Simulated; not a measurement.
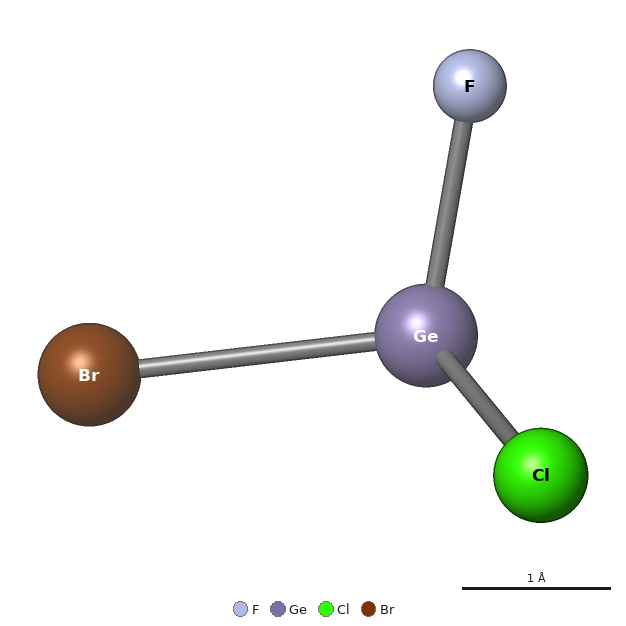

The picture shows the input geometry.

Input:

```yaml
crystal:
  periodic: [false, false, false]
  atoms:
    - {symbol: F, position_ang: [0.377665, -1.526799, 0.683963]}
    - {symbol: Ge, position_ang: [-0.167848, 0.107583, 0.509245]}
    - {symbol: Cl, position_ang: [1.572284, 1.243300, -0.024924]}
    - {symbol: Br, position_ang: [-1.726501, 0.115617, -1.188585]}
basis:
  gaussian: {orbitals: def2-SVP}
magnetization: {spin_polarized: false, initial_magnetization: 1}
hamiltonian: {xc: {name: PBE}, dispersion: d3bj}
md: {timestep: 1 fs, n_steps: 50, ensemble: nve, temperature: 500, initial_velocities: maxwell_boltzmann, seed: 817}
```

Command:

```sh
dft run in.yaml --threads 4 --pin off --events-out ev --progress --plain --max-ram 10444MiB
```

Result (its end):

```
mean field -141758.13313371 eV, -5209.5153055499 hartree, gradient 3.4e-5 eV, S^2 0.750000; 5 other end points of the search recorded, 0 dependent functions left out
the calculation of the forces begins
reference -141758.13316197 eV, -5209.5153065885 hartree; 47, 46 occupied and 49, 50 virtual orbitals, 1039 factors
md step    50: t =    50.00 fs  T =   437.7 K  F+E_penalty+E_count = -141758.24165502 eV  E_kin = 0.113154 eV  conserved = -141758.12850070 eV  (100 SCF iters)
Total energy: -141758.24168328 eV, -5209.5192946733 hartree
Atom 0 at     0.230256    -1.591658     0.646355 Å, force     0.440727    -0.535742     0.154459 eV/Å
Atom 1 at    -0.138160     0.104164     0.543316 Å, force    -0.429068     0.642620    -0.397215 eV/Å
Atom 2 at     1.609399     1.321666    -0.044058 Å, force    -0.095991    -0.250560     0.085313 eV/Å
Atom 3 at    -1.734904     0.099379    -1.202123 Å, force     0.084332     0.143682     0.157442 eV/Å
Dipole moment:    -0.087081     0.167886     0.197737 e Å
```

Self-consistency was reached.

The run behind this (4 atoms in its input) took 59 s of wall time on 4 threads of Arm Neoverse V1. The host was shared with other jobs. The program was a development build.
